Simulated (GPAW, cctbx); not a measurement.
# Structure factors of MnSe by PBE, LDA, RPBE and r²SCAN

MnSe, cubic, space group Fm3̄m (No. 225); a = 5.363 Å. The same cell was run with PBE, LDA, RPBE and r²SCAN in GPAW, and the bars show how far three structure factors of the conventional cell lie from those by PBE. The geometry is the one relaxed with PBE. The run is spin-polarised and started ferromagnetic. Core electrons are frozen as in free atoms, for r²SCAN as in those by PBE.

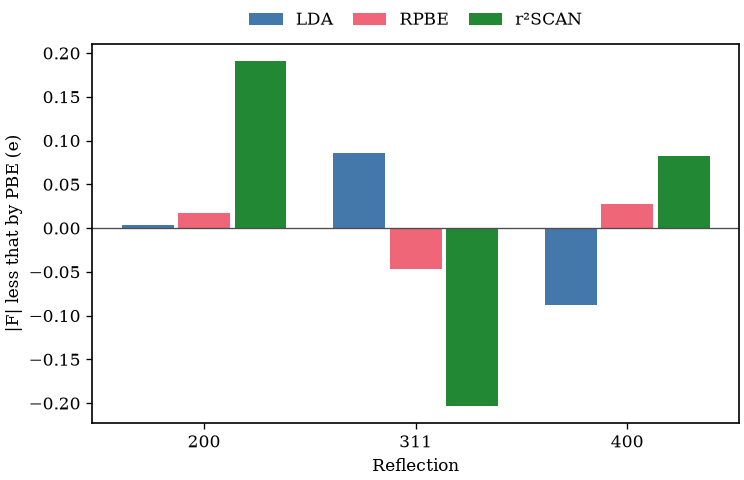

| functional | F(200) (e) | F(311) (e) | F(400) (e) |
| --- | --- | --- | --- |
| PBE | 188.365 | 29.501 | 139.433 |
| LDA | 188.368 | 29.587 | 139.345 |
| RPBE | 188.382 | 29.454 | 139.461 |
| r²SCAN | 188.556 | 29.298 | 139.515 |

The largest difference is −0.203 e, by r²SCAN on 311. For comparison, bonding itself changes |F| of 311 by −0.520 e with PBE, so the functional matters on that scale.

Unless a measurement is named, the values are calculated.

Measured cost of the runs behind these results (MnSe), on shared hosts:

| program | run | level | atoms | k-mesh | cutoff | hardware | runs | wall time |
| --- | --- | --- | --- | --- | --- | --- | --- | --- |
| GPAW | SCF and density | PBE, spin-polarised | 2 | 6×6×6 | 450 eV | 4 MPI ranks of Arm Neoverse N1 | 1 | 19 s |
| cctbx | structure factors | – | – | – | – | 1 thread of Arm Neoverse N1 | 4 | 0.47 to 0.78 s each |
| GPAW | SCF and density | LDA, spin-polarised | 2 | 6×6×6 | 450 eV | 4 MPI ranks of Arm Neoverse N1 | 1 | 12 s |
| GPAW | SCF and density | RPBE, spin-polarised | 2 | 6×6×6 | 450 eV | 4 MPI ranks of Arm Neoverse N1 | 1 | 13 s |
| GPAW | SCF and density | r2SCAN, spin-polarised | 2 | 6×6×6 | 450 eV | 4 MPI ranks of Arm Neoverse N1 | 1 | 27 s |

Each time is that of one step. Some steps read the files of earlier runs, which need not all be listed here.
